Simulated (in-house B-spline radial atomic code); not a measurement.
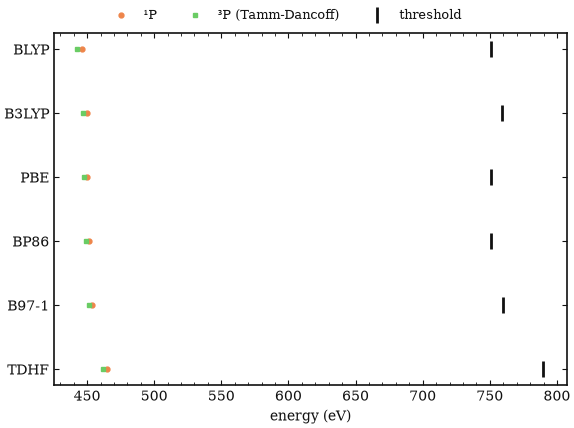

System: Ti¹²⁺ in [He] 2s2 2p6. All runs are linear response, non-relativistic, without spin-orbit coupling, computed with an in-house B-spline radial code. The plot shows the lowest ¹P (full response) and ³P (Tamm-Dancoff) excitations, 2p→3s, by B3LYP, B97-1, BLYP, BP86, PBE and TDHF, with each method's ionisation threshold.

How do the methods compare?

The ¹P energy runs from 446.1 eV (BLYP) to 464.7 eV (TDHF), the ³P energy from 442.8 eV (BLYP) to 462.1 eV (TDHF). The gap between the two (full singlet less Tamm-Dancoff triplet) is smallest for BP86 (2.19 eV) and largest for BLYP (3.30 eV). The thresholds spread from 750.9 eV to 789.9 eV.

Time and hardware: 6 timed runs behind this took 0.2 to 0.3 s of wall time each (median 0.25 s), on one thread of Arm Neoverse N1. The hosts were shared with other jobs, which can slow a run.
